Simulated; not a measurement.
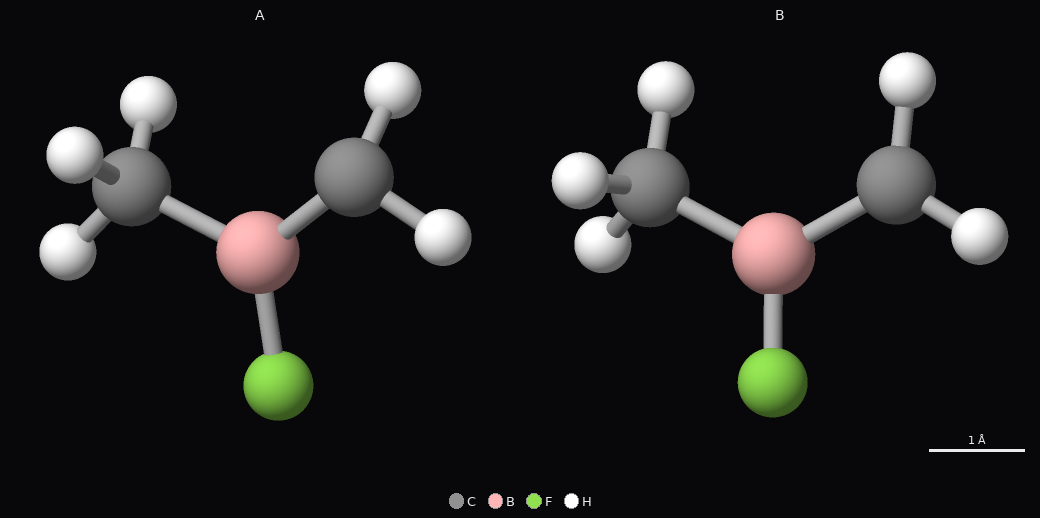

Two geometries of C2H5BF (multiplicity 2) (coarse preliminary run), drawn at one scale. One is the start of a relaxation, the other its converged end. The picture is a ball-and-stick view, seen at a tilt.

These are results of UKS PBE-D4/def2-SVP, not measurements. Settings: force threshold 0.03 eV/Å; at most 200 steps.

**Which of the two is the end point?**

Structure B is the relaxed one. The start comes from a force field. The energy falls by 0.873 eV in 13 accepted moves (16 points after the start). The largest force component goes from 3.1 to 0.0062 eV/Å. The line search rejected the trial steps at points 6, 8, 10 of the run, counted from 0. The forces were under the threshold at step 5 (counted from 0), but the run went on from there. The F atom moves most after the best rigid fit: 0.53 Å. Largest moves by element: F 0.53 Å, C 0.42 Å, H 0.34 Å, B 0.08 Å. Near-neighbour distances that change, for instance: B–F 1.445 → 1.354 Å, C–H 1.176 → 1.114 Å, C–H 1.159 → 1.103 Å, C–H 1.073 → 1.107 Å. Among the angles between lasting bonds that change: B–C–H 111.3° → 123.0°, B–C–H 111.2° → 122.2°, H–C–H 104.4° → 114.8°. Among other motions, groups turn about B–C by about 40°. The run took 13 s on 4 threads of Arm Neoverse V2 (shared host).
